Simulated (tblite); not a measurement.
**C$_{3}$H$_{6}$Si: frequency calculation**

The run: frequency calculation of C$_{3}$H$_{6}$Si. Method and program: GFN2-xTB, R-SCC (tblite 0.8.0).

The geometry was optimised with GFN2-xTB.

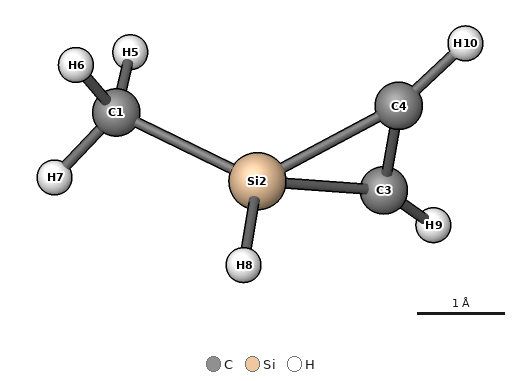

Fig. 1: The input geometry (ball-and-stick view, seen at a tilt; atoms are numbered from 1 in the order of the input). Bond lengths as drawn: C–C 1.34 Å, C–H 1.08 to 1.09 Å, C–Si 1.86 to 1.89 Å and H–Si 1.46 Å.

Input (script.py)
```python
import json
import numpy as np
from tblite.interface import Calculator
from tblite.interface import symbols_to_numbers
from ase.data import atomic_masses

symbols = list(map(str, np.loadtxt("geom.xyz", skiprows=2, usecols=0, dtype=str, ndmin=1)))
numbers = np.array(symbols_to_numbers(symbols))
positions = np.loadtxt("geom.xyz", skiprows=2, usecols=(1, 2, 3), ndmin=2) / 0.529177210903

calc = Calculator("GFN2-xTB", numbers, positions, charge=0, uhf=0)
calc.set("verbosity", 0)
calc.set("accuracy", 0.01)
sp = calc.singlepoint()
h = 0.005  # bohr
n = positions.size
H, D = np.zeros((n, n)), np.zeros((n, 3))
for a in range(n):
    g, d = [], []
    for sign in (1, -1):
        x = positions.ravel().copy()
        x[a] += sign * h
        calc.update(x.reshape(-1, 3))
        y = calc.singlepoint()
        g.append(y.get('gradient').ravel())
        d.append(y.get('dipole'))
    H[a], D[a] = (g[0] - g[1]) / (2 * h), (d[0] - d[1]) / (2 * h)
mass = np.repeat(atomic_masses[numbers], 3)
H = (H + H.T) / 2 / np.sqrt(np.outer(mass, mass))
# project out translations and rotations
com = positions - atomic_masses[numbers] @ positions / atomic_masses[numbers].sum()
T = [np.tile(v, len(numbers)) for v in np.eye(3)] + [np.cross(com, v).ravel() for v in np.eye(3)]
U, sv, _ = np.linalg.svd((np.array(T) * np.sqrt(mass)).T)
Q = U[:, (sv > 1e-3 * sv.max()).sum():]
w, V = np.linalg.eigh(Q.T @ H @ Q)
freq = np.sign(w) * np.sqrt(np.abs(w)) * 5140.487
inten = (((Q @ V).T / np.sqrt(mass)) @ D) ** 2
inten = inten.sum(axis=1) * 974.88
print(f"E = {sp.get('energy'):.8f} Eh, max gradient {np.abs(sp.get('gradient')).max():.2e} Eh/bohr")
print("mode   frequency/cm^-1   IR/(km/mol)")
for i, (v, s) in enumerate(zip(freq, inten), 1):
    print(f"{i:4d} {v:14.2f} {s:14.3f}")
zpe = freq[freq > 0].sum() / 2 / 219474.63
print(f"imaginary modes: {(freq < -10).sum()}, zero-point energy {zpe:.6f} Eh = {zpe * 2625.4996:.4f} kJ/mol")
out = {k: np.asarray(sp.get(k)).tolist() for k in ("energy", "gradient", "charges", "dipole", "orbital-energies", "orbital-occupations")}
out.update(symbols=symbols, positions=(positions * 0.529177210903).tolist(), frequencies=freq.tolist(), intensities=inten.tolist(), zpe=zpe)
json.dump(out, open("results.json", "w"))
```

File geom.xyz
```
10

C     -1.327383     0.299156    -0.928271
Si    -0.280508    -0.272258     0.540055
C      1.510688    -0.744368     0.322496
C      1.397598     0.469532     0.874616
H     -0.700501     0.693196    -1.722474
H     -2.024712     1.080380    -0.636994
H     -1.911267    -0.519620    -1.340715
H     -1.069787    -0.840225     1.627362
H      2.324536    -1.388370     0.038089
H      2.081325     1.222565     1.225825
```

Machine: 1 thread of Intel Xeon @ 2.50GHz (Skylake/Cascade Lake), 189 GiB of memory available, shared host.

Launched with:
```bash
python script.py
```

The program's output
```
E = -11.08212364 Eh, max gradient 3.01e-05 Eh/bohr
mode   frequency/cm^-1   IR/(km/mol)
   1         101.83          0.054
   2         187.59          1.726
   3         189.19         12.305
   4         460.34         45.669
   5         616.54         99.520
   6         648.03         68.258
   7         649.86          8.228
   8         706.78         64.824
   9         818.70         48.183
  10         826.62         34.416
  11         840.38          2.756
  12         883.37        202.115
  13         979.08          1.516
  14        1084.38          7.128
  15        1376.10          9.061
  16        1487.61          0.471
  17        1492.75          0.192
  18        1555.46         28.725
  19        2279.01        332.649
  20        3027.22         26.584
  21        3033.28         16.562
  22        3045.73         24.245
  23        3047.53         83.386
  24        3062.96        107.456
imaginary modes: 0, zero-point energy 0.073813 Eh = 193.7971 kJ/mol
```

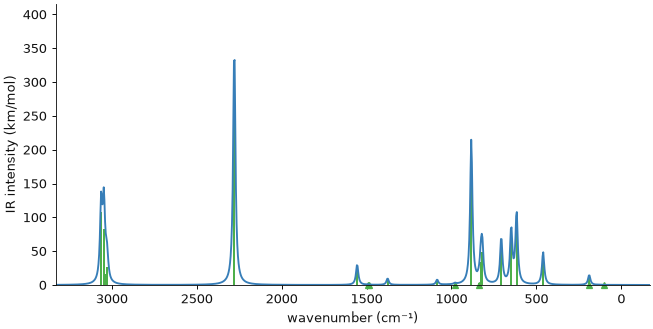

Fig. 2: Harmonic infrared spectrum, unscaled: sticks (degenerate modes added up, dark ones marked on the axis) with a Lorentzian envelope of 16 cm⁻¹ full width, scaled to the tallest stick. 24 modes from 102 to 3063 cm⁻¹, none imaginary. The strongest line is at 2279 cm⁻¹ (333 km/mol).

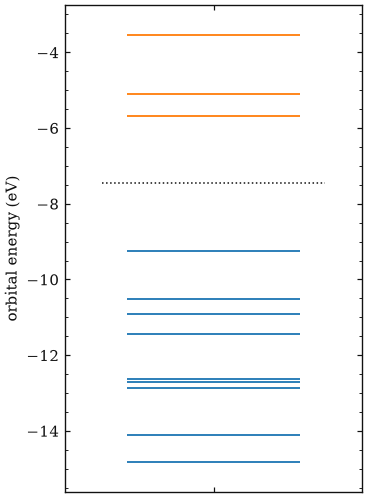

Fig. 3: Orbital energies near the frontier; the dotted line parts filled from empty levels, and levels within 0.02 eV of each other stand side by side. Highest filled −9.26 eV, lowest empty −5.67 eV, 3.59 eV apart.

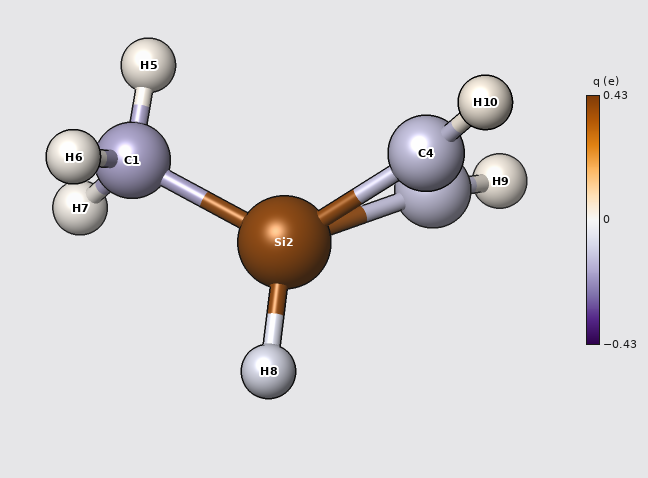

Fig. 4: Mulliken charges, as the colour of each atom (ball-and-stick view, seen at a tilt; atoms are numbered from 1 in the order of the input). By element: C −0.19 to −0.13, Si +0.41 and H −0.08 to +0.03 e.

Summary

```tsv
quantity	value
outcome	converged
total energy	−11.082124 hartree
basis functions	27
largest force	0.002 eV/Å
HOMO	−9.26 eV
LUMO	−5.67 eV
zero-point energy	0.073813 hartree
dipole moment	1.03 D
wavenumbers, lowest and highest	102 and 3063 cm⁻¹
wall time	1.2 s
peak memory	0.067 GiB
```
